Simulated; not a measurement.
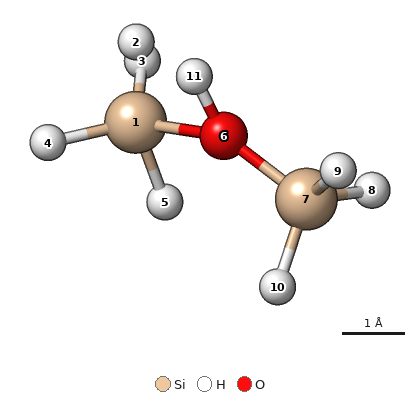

Figure 1. The structure as given in the input (ball-and-stick view, seen at a tilt; atoms are numbered from 1 in the order of the input).

## Molecular dynamics of Si₂H₈O (part 1 of 4)

- system: Si₂H₈O
- method: RKS PBE/6-31G*

It belongs to a series of runs on one base structure; here: dynamics from the highest image of the converged band. Figures and captions count atoms from 1; the log counts them from 0 in places.

Input file:
```yaml
crystal:
  periodic: [false, false, false]
  atoms:
    - { symbol: Si, position_ang: [-0.052836, 0.147742, -0.111073] }
    - { symbol: H, position_ang: [-0.188829, 0.539856, 1.582991] }
    - { symbol: H, position_ang: [1.175146, -0.668243, 0.173059] }
    - { symbol: H, position_ang: [0.242383, 1.587509, -0.420106] }
    - { symbol: H, position_ang: [-0.502693, -0.393904, -1.460075] }
    - { symbol: O, position_ang: [-1.747988, -0.383508, 0.569551] }
    - { symbol: Si, position_ang: [-3.205735, -1.172758, 0.104788] }
    - { symbol: H, position_ang: [-2.953555, -2.62626, -0.140434] }
    - { symbol: H, position_ang: [-4.144572, -0.997067, 1.254574] }
    - { symbol: H, position_ang: [-3.752929, -0.523582, -1.124642] }
    - { symbol: H, position_ang: [-1.261292, 0.057415, 1.488566] }
basis:
  gaussian: { orbitals: "6-31G*" }
hamiltonian:
  xc: pbe
md:
  timestep: 0.5
  n_steps: 200
  ensemble: nve
  temperature: 100.0
  initial_velocities: maxwell_boltzmann
  seed: 2425
```

Run as:
```bash
dft run input.yaml --threads 1 --pin off --max-ram 2048MiB --backend cpu --events-out ev --progress --plain --runs-dir out
```

What the program printed:
```
Engine: dft, aarch64-unknown-linux-gnu
Functional definition: PBE
  parameter kappa = 0.804
  parameter beta = 0.06672455060314922
  exchange = pbe_x(kappa = kappa, mu = beta*pi^2/3)
  correlation = pbe_c(beta = beta)
915 factors; their error is unknown
mean field evaluation 1: about -17915.0846 eV, gradient 4.7e1 eV
mean field evaluation 2: about -17896.8594 eV, gradient 1.1e2 eV
mean field evaluation 4: about -17919.1331 eV, gradient 3.1e0 eV
mean field evaluation 8: about -17919.1723 eV, gradient 3.0e-2 eV
mean field evaluation 16: about -17919.0966 eV, gradient 2.7e-5 eV
mean field -17919.09658028 eV, -658.5146533254 hartree, gradient 2.7e-5 eV, S^2 0.000000; 0 other end points of the search recorded, 0 dependent functions left out
the calculation of the forces begins
reference -17919.09662068 eV, -658.5146548100 hartree; 22, 22 occupied and 47, 47 virtual orbitals, 915 factors
md step     0: t =     0.00 fs  T =   100.0 K  F+E_penalty+E_count = -17919.09658028 eV  E_kin = 0.116334 eV  conserved = -17918.98024628 eV  (24 SCF iters)
these checks for a lower state are left out or cut short: starts, cluster_reference, orbital_swaps, neighbouring_geometries, increment
915 factors; their error is unknown
mean field -17919.09466011 eV, -658.5145827605 hartree, gradient 7.1e-5 eV, S^2 0.000000; 0 other end points of the search recorded, 0 dependent functions left out
the calculation of the forces begins
reference -17919.09470051 eV, -658.5145842451 hartree; 22, 22 occupied and 47, 47 virtual orbitals, 915 factors
md step     1: t =     0.50 fs  T =    98.4 K  F+E_penalty+E_count = -17919.09466011 eV  E_kin = 0.114430 eV  conserved = -17918.98023047 eV  (25 SCF iters)
[... from here on the SCF iterations and repeated set-up lines of each step are left out, up to the last step ...]
md step     2: t =     1.00 fs  T =    93.9 K  F+E_penalty+E_count = -17919.08939673 eV  E_kin = 0.109208 eV  conserved = -17918.98018858 eV  (25 SCF iters)
md step     3: t =     1.50 fs  T =    87.1 K  F+E_penalty+E_count = -17919.08144708 eV  E_kin = 0.101320 eV  conserved = -17918.98012705 eV  (25 SCF iters)
md step     4: t =     2.00 fs  T =    78.8 K  F+E_penalty+E_count = -17919.07178357 eV  E_kin = 0.091729 eV  conserved = -17918.98005429 eV  (24 SCF iters)
md step     5: t =     2.50 fs  T =    70.1 K  F+E_penalty+E_count = -17919.06155659 eV  E_kin = 0.081576 eV  conserved = -17918.97998040 eV  (25 SCF iters)
md step     6: t =     3.00 fs  T =    61.9 K  F+E_penalty+E_count = -17919.05193141 eV  E_kin = 0.072015 eV  conserved = -17918.97991635 eV  (22 SCF iters)
md step     7: t =     3.50 fs  T =    55.1 K  F+E_penalty+E_count = -17919.04392212 eV  E_kin = 0.064051 eV  conserved = -17918.97987063 eV  (22 SCF iters)
md step     8: t =     4.00 fs  T =    50.2 K  F+E_penalty+E_count = -17919.03825413 eV  E_kin = 0.058405 eV  conserved = -17918.97984889 eV  (22 SCF iters)
md step     9: t =     4.50 fs  T =    47.6 K  F+E_penalty+E_count = -17919.03527459 eV  E_kin = 0.055422 eV  conserved = -17918.97985272 eV  (21 SCF iters)
md step    10: t =     5.00 fs  T =    47.3 K  F+E_penalty+E_count = -17919.03492674 eV  E_kin = 0.055047 eV  conserved = -17918.97987950 eV  (21 SCF iters)
md step    11: t =     5.50 fs  T =    48.9 K  F+E_penalty+E_count = -17919.03679040 eV  E_kin = 0.056867 eV  conserved = -17918.97992311 eV  (20 SCF iters)
md step    12: t =     6.00 fs  T =    51.7 K  F+E_penalty+E_count = -17919.04017796 eV  E_kin = 0.060203 eV  conserved = -17918.97997513 eV  (21 SCF iters)
md step    13: t =     6.50 fs  T =    55.2 K  F+E_penalty+E_count = -17919.04426660 eV  E_kin = 0.064240 eV  conserved = -17918.98002650 eV  (21 SCF iters)
md step    14: t =     7.00 fs  T =    58.6 K  F+E_penalty+E_count = -17919.04824277 eV  E_kin = 0.068174 eV  conserved = -17918.98006909 eV  (21 SCF iters)
md step    15: t =     7.50 fs  T =    61.3 K  F+E_penalty+E_count = -17919.05143530 eV  E_kin = 0.071340 eV  conserved = -17918.98009574 eV  (23 SCF iters)
md step    16: t =     8.00 fs  T =    63.0 K  F+E_penalty+E_count = -17919.05342357 eV  E_kin = 0.073321 eV  conserved = -17918.98010244 eV  (24 SCF iters)
md step    17: t =     8.50 fs  T =    63.6 K  F+E_penalty+E_count = -17919.05410496 eV  E_kin = 0.074017 eV  conserved = -17918.98008773 eV  (23 SCF iters)
md step    18: t =     9.00 fs  T =    63.3 K  F+E_penalty+E_count = -17919.05371964 eV  E_kin = 0.073667 eV  conserved = -17918.98005291 eV  (24 SCF iters)
md step    19: t =     9.50 fs  T =    62.6 K  F+E_penalty+E_count = -17919.05283043 eV  E_kin = 0.072829 eV  conserved = -17918.98000176 eV  (24 SCF iters)
md step    20: t =    10.00 fs  T =    62.2 K  F+E_penalty+E_count = -17919.05225973 eV  E_kin = 0.072319 eV  conserved = -17918.97994095 eV  (24 SCF iters)
md step    21: t =    10.50 fs  T =    62.8 K  F+E_penalty+E_count = -17919.05298533 eV  E_kin = 0.073106 eV  conserved = -17918.97987914 eV  (24 SCF iters)
md step    22: t =    11.00 fs  T =    65.5 K  F+E_penalty+E_count = -17919.05600254 eV  E_kin = 0.076176 eV  conserved = -17918.97982659 eV  (24 SCF iters)
md step    23: t =    11.50 fs  T =    70.8 K  F+E_penalty+E_count = -17919.06216246 eV  E_kin = 0.082368 eV  conserved = -17918.97979456 eV  (23 SCF iters)
md step    24: t =    12.00 fs  T =    79.3 K  F+E_penalty+E_count = -17919.07200147 eV  E_kin = 0.092208 eV  conserved = -17918.97979315 eV  (24 SCF iters)
md step    25: t =    12.50 fs  T =    90.9 K  F+E_penalty+E_count = -17919.08558922 eV  E_kin = 0.105760 eV  conserved = -17918.97982950 eV  (24 SCF iters)
md step    26: t =    13.00 fs  T =   105.3 K  F+E_penalty+E_count = -17919.10242822 eV  E_kin = 0.122524 eV  conserved = -17918.97990471 eV  (24 SCF iters)
md step    27: t =    13.50 fs  T =   121.6 K  F+E_penalty+E_count = -17919.12145122 eV  E_kin = 0.141441 eV  conserved = -17918.98001016 eV  (23 SCF iters)
md step    28: t =    14.00 fs  T =   138.4 K  F+E_penalty+E_count = -17919.14116627 eV  E_kin = 0.161041 eV  conserved = -17918.98012504 eV  (24 SCF iters)
md step    29: t =    14.50 fs  T =   154.5 K  F+E_penalty+E_count = -17919.15998118 eV  E_kin = 0.179763 eV  conserved = -17918.98021778 eV  (24 SCF iters)
md step    30: t =    15.00 fs  T =   168.8 K  F+E_penalty+E_count = -17919.17667721 eV  E_kin = 0.196423 eV  conserved = -17918.98025459 eV  (24 SCF iters)
md step    31: t =    15.50 fs  T =   181.1 K  F+E_penalty+E_count = -17919.19088990 eV  E_kin = 0.210672 eV  conserved = -17918.98021838 eV  (24 SCF iters)
md step    32: t =    16.00 fs  T =   191.9 K  F+E_penalty+E_count = -17919.20332877 eV  E_kin = 0.223202 eV  conserved = -17918.98012639 eV  (24 SCF iters)
md step    33: t =    16.50 fs  T =   202.4 K  F+E_penalty+E_count = -17919.21548007 eV  E_kin = 0.235447 eV  conserved = -17918.98003323 eV  (24 SCF iters)
md step    34: t =    17.00 fs  T =   213.9 K  F+E_penalty+E_count = -17919.22878555 eV  E_kin = 0.248782 eV  conserved = -17918.98000329 eV  (24 SCF iters)
md step    35: t =    17.50 fs  T =   226.6 K  F+E_penalty+E_count = -17919.24371453 eV  E_kin = 0.263649 eV  conserved = -17918.98006557 eV  (23 SCF iters)
md step    36: t =    18.00 fs  T =   240.0 K  F+E_penalty+E_count = -17919.25936556 eV  E_kin = 0.279175 eV  conserved = -17918.98019045 eV  (23 SCF iters)
md step    37: t =    18.50 fs  T =   252.4 K  F+E_penalty+E_count = -17919.27392285 eV  E_kin = 0.293613 eV  conserved = -17918.98030980 eV  (24 SCF iters)
md step    38: t =    19.00 fs  T =   262.4 K  F+E_penalty+E_count = -17919.28566939 eV  E_kin = 0.305306 eV  conserved = -17918.98036321 eV  (24 SCF iters)
md step    39: t =    19.50 fs  T =   269.5 K  F+E_penalty+E_count = -17919.29389077 eV  E_kin = 0.313560 eV  conserved = -17918.98033073 eV  (24 SCF iters)
md step    40: t =    20.00 fs  T =   274.2 K  F+E_penalty+E_count = -17919.29918455 eV  E_kin = 0.318951 eV  conserved = -17918.98023366 eV  (24 SCF iters)
md step    41: t =    20.50 fs  T =   277.7 K  F+E_penalty+E_count = -17919.30314532 eV  E_kin = 0.323031 eV  conserved = -17918.98011441 eV  (25 SCF iters)
md step    42: t =    21.00 fs  T =   281.7 K  F+E_penalty+E_count = -17919.30771122 eV  E_kin = 0.327696 eV  conserved = -17918.98001554 eV  (24 SCF iters)
md step    43: t =    21.50 fs  T =   287.6 K  F+E_penalty+E_count = -17919.31449270 eV  E_kin = 0.334525 eV  conserved = -17918.97996753 eV  (23 SCF iters)
md step    44: t =    22.00 fs  T =   296.0 K  F+E_penalty+E_count = -17919.32428099 eV  E_kin = 0.344296 eV  conserved = -17918.97998505 eV  (24 SCF iters)
md step    45: t =    22.50 fs  T =   306.7 K  F+E_penalty+E_count = -17919.33680669 eV  E_kin = 0.356740 eV  conserved = -17918.98006671 eV  (23 SCF iters)
md step    46: t =    23.00 fs  T =   318.5 K  F+E_penalty+E_count = -17919.35076200 eV  E_kin = 0.370566 eV  conserved = -17918.98019576 eV  (24 SCF iters)
md step    47: t =    23.50 fs  T =   329.9 K  F+E_penalty+E_count = -17919.36409236 eV  E_kin = 0.383756 eV  conserved = -17918.98033665 eV  (23 SCF iters)
md step    48: t =    24.00 fs  T =   338.8 K  F+E_penalty+E_count = -17919.37457753 eV  E_kin = 0.394138 eV  conserved = -17918.98043919 eV  (23 SCF iters)
md step    49: t =    24.50 fs  T =   344.0 K  F+E_penalty+E_count = -17919.38064611 eV  E_kin = 0.400198 eV  conserved = -17918.98044813 eV  (23 SCF iters)
md step    50: t =    25.00 fs  T =   345.5 K  F+E_penalty+E_count = -17919.38222505 eV  E_kin = 0.401894 eV  conserved = -17918.98033086 eV  (23 SCF iters)
md step    51: t =    25.50 fs  T =   344.8 K  F+E_penalty+E_count = -17919.38120317 eV  E_kin = 0.401094 eV  conserved = -17918.98010955 eV  (23 SCF iters)
md step    52: t =    26.00 fs  T =   344.8 K  F+E_penalty+E_count = -17919.38103878 eV  E_kin = 0.401166 eV  conserved = -17918.97987238 eV  (23 SCF iters)
md step    53: t =    26.50 fs  T =   348.7 K  F+E_penalty+E_count = -17919.38539015 eV  E_kin = 0.405656 eV  conserved = -17918.97973456 eV  (23 SCF iters)
md step    54: t =    27.00 fs  T =   358.1 K  F+E_penalty+E_count = -17919.39637181 eV  E_kin = 0.416608 eV  conserved = -17918.97976392 eV  (23 SCF iters)
md step    55: t =    27.50 fs  T =   372.7 K  F+E_penalty+E_count = -17919.41353422 eV  E_kin = 0.433603 eV  conserved = -17918.97993169 eV  (24 SCF iters)
md step    56: t =    28.00 fs  T =   390.4 K  F+E_penalty+E_count = -17919.43428159 eV  E_kin = 0.454145 eV  conserved = -17918.98013666 eV  (23 SCF iters)
md step    57: t =    28.50 fs  T =   408.4 K  F+E_penalty+E_count = -17919.45538787 eV  E_kin = 0.475110 eV  conserved = -17918.98027779 eV  (23 SCF iters)
md step    58: t =    29.00 fs  T =   424.8 K  F+E_penalty+E_count = -17919.47455156 eV  E_kin = 0.494242 eV  conserved = -17918.98030986 eV  (23 SCF iters)
md step    59: t =    29.50 fs  T =   439.2 K  F+E_penalty+E_count = -17919.49114025 eV  E_kin = 0.510892 eV  conserved = -17918.98024848 eV  (23 SCF iters)
md step    60: t =    30.00 fs  T =   452.0 K  F+E_penalty+E_count = -17919.50599930 eV  E_kin = 0.525856 eV  conserved = -17918.98014351 eV  (23 SCF iters)
md step    61: t =    30.50 fs  T =   464.8 K  F+E_penalty+E_count = -17919.52071112 eV  E_kin = 0.540664 eV  conserved = -17918.98004724 eV  (23 SCF iters)
md step    62: t =    31.00 fs  T =   478.6 K  F+E_penalty+E_count = -17919.53677428 eV  E_kin = 0.556777 eV  conserved = -17918.97999720 eV  (23 SCF iters)
md step    63: t =    31.50 fs  T =   494.2 K  F+E_penalty+E_count = -17919.55498819 eV  E_kin = 0.574977 eV  conserved = -17918.98001152 eV  (23 SCF iters)
md step    64: t =    32.00 fs  T =   511.5 K  F+E_penalty+E_count = -17919.57514260 eV  E_kin = 0.595052 eV  conserved = -17918.98009022 eV  (23 SCF iters)
md step    65: t =    32.50 fs  T =   529.3 K  F+E_penalty+E_count = -17919.59601672 eV  E_kin = 0.615802 eV  conserved = -17918.98021470 eV  (23 SCF iters)
md step    66: t =    33.00 fs  T =   546.1 K  F+E_penalty+E_count = -17919.61568494 eV  E_kin = 0.635337 eV  conserved = -17918.98034767 eV  (23 SCF iters)
md step    67: t =    33.50 fs  T =   560.2 K  F+E_penalty+E_count = -17919.63212204 eV  E_kin = 0.651686 eV  conserved = -17918.98043653 eV  (23 SCF iters)
md step    68: t =    34.00 fs  T =   570.4 K  F+E_penalty+E_count = -17919.64403703 eV  E_kin = 0.663610 eV  conserved = -17918.98042747 eV  (23 SCF iters)
md step    69: t =    34.50 fs  T =   577.1 K  F+E_penalty+E_count = -17919.65169139 eV  E_kin = 0.671397 eV  conserved = -17918.98029475 eV  (23 SCF iters)
md step    70: t =    35.00 fs  T =   582.1 K  F+E_penalty+E_count = -17919.65724336 eV  E_kin = 0.677169 eV  conserved = -17918.98007417 eV  (23 SCF iters)
md step    71: t =    35.50 fs  T =   588.2 K  F+E_penalty+E_count = -17919.66414430 eV  E_kin = 0.684277 eV  conserved = -17918.97986733 eV  (23 SCF iters)
md step    72: t =    36.00 fs  T =   598.1 K  F+E_penalty+E_count = -17919.67557641 eV  E_kin = 0.695787 eV  conserved = -17918.97978914 eV  (23 SCF iters)
md step    73: t =    36.50 fs  T =   612.8 K  F+E_penalty+E_count = -17919.69273046 eV  E_kin = 0.712844 eV  conserved = -17918.97988694 eV  (23 SCF iters)
md step    74: t =    37.00 fs  T =   631.0 K  F+E_penalty+E_count = -17919.71411548 eV  E_kin = 0.734016 eV  conserved = -17918.98009987 eV  (23 SCF iters)
md step    75: t =    37.50 fs  T =   650.0 K  F+E_penalty+E_count = -17919.73646139 eV  E_kin = 0.756156 eV  conserved = -17918.98030550 eV  (23 SCF iters)
md step    76: t =    38.00 fs  T =   667.2 K  F+E_penalty+E_count = -17919.75655907 eV  E_kin = 0.776155 eV  conserved = -17918.98040359 eV  (23 SCF iters)
md step    77: t =    38.50 fs  T =   681.2 K  F+E_penalty+E_count = -17919.77280570 eV  E_kin = 0.792438 eV  conserved = -17918.98036722 eV  (23 SCF iters)
md step    78: t =    39.00 fs  T =   692.4 K  F+E_penalty+E_count = -17919.78567640 eV  E_kin = 0.805443 eV  conserved = -17918.98023373 eV  (23 SCF iters)
md step    79: t =    39.50 fs  T =   702.4 K  F+E_penalty+E_count = -17919.79718821 eV  E_kin = 0.817118 eV  conserved = -17918.98006992 eV  (23 SCF iters)
md step    80: t =    40.00 fs  T =   713.4 K  F+E_penalty+E_count = -17919.80987660 eV  E_kin = 0.829936 eV  conserved = -17918.97994011 eV  (24 SCF iters)
md step    81: t =    40.50 fs  T =   727.1 K  F+E_penalty+E_count = -17919.82578827 eV  E_kin = 0.845902 eV  conserved = -17918.97988672 eV  (23 SCF iters)
md step    82: t =    41.00 fs  T =   744.3 K  F+E_penalty+E_count = -17919.84578608 eV  E_kin = 0.865859 eV  conserved = -17918.97992696 eV  (23 SCF iters)
md step    83: t =    41.50 fs  T =   764.4 K  F+E_penalty+E_count = -17919.86927084 eV  E_kin = 0.889221 eV  conserved = -17918.98004994 eV  (23 SCF iters)
md step    84: t =    42.00 fs  T =   785.8 K  F+E_penalty+E_count = -17919.89436650 eV  E_kin = 0.914151 eV  conserved = -17918.98021534 eV  (23 SCF iters)
md step    85: t =    42.50 fs  T =   806.5 K  F+E_penalty+E_count = -17919.91857943 eV  E_kin = 0.938223 eV  conserved = -17918.98035647 eV  (23 SCF iters)
md step    86: t =    43.00 fs  T =   824.7 K  F+E_penalty+E_count = -17919.93985462 eV  E_kin = 0.959457 eV  conserved = -17918.98039789 eV  (23 SCF iters)
md step    87: t =    43.50 fs  T =   840.2 K  F+E_penalty+E_count = -17919.95772478 eV  E_kin = 0.977431 eV  conserved = -17918.98029348 eV  (23 SCF iters)
md step    88: t =    44.00 fs  T =   854.3 K  F+E_penalty+E_count = -17919.97395605 eV  E_kin = 0.993884 eV  conserved = -17918.98007242 eV  (22 SCF iters)
md step    89: t =    44.50 fs  T =   870.1 K  F+E_penalty+E_count = -17919.99202874 eV  E_kin = 1.012178 eV  conserved = -17918.97985048 eV  (22 SCF iters)
md step    90: t =    45.00 fs  T =   890.2 K  F+E_penalty+E_count = -17920.01534475 eV  E_kin = 1.035573 eV  conserved = -17918.97977139 eV  (22 SCF iters)
md step    91: t =    45.50 fs  T =   915.6 K  F+E_penalty+E_count = -17920.04509120 eV  E_kin = 1.065192 eV  conserved = -17918.97989940 eV  (22 SCF iters)
md step    92: t =    46.00 fs  T =   944.8 K  F+E_penalty+E_count = -17920.07929414 eV  E_kin = 1.099126 eV  conserved = -17918.98016774 eV  (22 SCF iters)
md step    93: t =    46.50 fs  T =   974.3 K  F+E_penalty+E_count = -17920.11381766 eV  E_kin = 1.133386 eV  conserved = -17918.98043127 eV  (22 SCF iters)
md step    94: t =    47.00 fs  T =  1000.5 K  F+E_penalty+E_count = -17920.14454470 eV  E_kin = 1.163974 eV  conserved = -17918.98057050 eV  (22 SCF iters)
md step    95: t =    47.50 fs  T =  1021.8 K  F+E_penalty+E_count = -17920.16922332 eV  E_kin = 1.188672 eV  conserved = -17918.98055151 eV  (22 SCF iters)
md step    96: t =    48.00 fs  T =  1038.1 K  F+E_penalty+E_count = -17920.18804973 eV  E_kin = 1.207634 eV  conserved = -17918.98041581 eV  (22 SCF iters)
md step    97: t =    48.50 fs  T =  1051.1 K  F+E_penalty+E_count = -17920.20307988 eV  E_kin = 1.222843 eV  conserved = -17918.98023669 eV  (23 SCF iters)
md step    98: t =    49.00 fs  T =  1063.3 K  F+E_penalty+E_count = -17920.21709454 eV  E_kin = 1.237010 eV  conserved = -17918.98008440 eV  (22 SCF iters)
md step    99: t =    49.50 fs  T =  1076.6 K  F+E_penalty+E_count = -17920.23248019 eV  E_kin = 1.252472 eV  conserved = -17918.98000775 eV  (22 SCF iters)
md step   100: t =    50.00 fs  T =  1092.0 K  F+E_penalty+E_count = -17920.25043298 eV  E_kin = 1.270404 eV  conserved = -17918.98002906 eV  (22 SCF iters)
md step   101: t =    50.50 fs  T =  1109.3 K  F+E_penalty+E_count = -17920.27059673 eV  E_kin = 1.290455 eV  conserved = -17918.98014179 eV  (22 SCF iters)
md step   102: t =    51.00 fs  T =  1126.8 K  F+E_penalty+E_count = -17920.29118045 eV  E_kin = 1.310872 eV  conserved = -17918.98030859 eV  (22 SCF iters)
md step   103: t =    51.50 fs  T =  1142.5 K  F+E_penalty+E_count = -17920.30957268 eV  E_kin = 1.329108 eV  conserved = -17918.98046437 eV  (22 SCF iters)
md step   104: t =    52.00 fs  T =  1154.3 K  F+E_penalty+E_count = -17920.32337757 eV  E_kin = 1.342844 eV  conserved = -17918.98053369 eV  (23 SCF iters)
md step   105: t =    52.50 fs  T =  1161.4 K  F+E_penalty+E_count = -17920.33157604 eV  E_kin = 1.351109 eV  conserved = -17918.98046722 eV  (22 SCF iters)
md step   106: t =    53.00 fs  T =  1164.7 K  F+E_penalty+E_count = -17920.33524075 eV  E_kin = 1.354956 eV  conserved = -17918.98028504 eV  (22 SCF iters)
md step   107: t =    53.50 fs  T =  1166.5 K  F+E_penalty+E_count = -17920.33718016 eV  E_kin = 1.357092 eV  conserved = -17918.98008786 eV  (22 SCF iters)
md step   108: t =    54.00 fs  T =  1169.4 K  F+E_penalty+E_count = -17920.34039789 eV  E_kin = 1.360395 eV  conserved = -17918.98000257 eV  (22 SCF iters)
```

The PBE/6-31G* dynamics run behind this (11 atoms in its input) took 7.2 min (wall time) on one thread of Arm Neoverse V1, with a peak memory of 0.11 GiB. The host was shared, so the time is rough. The program was a development build.
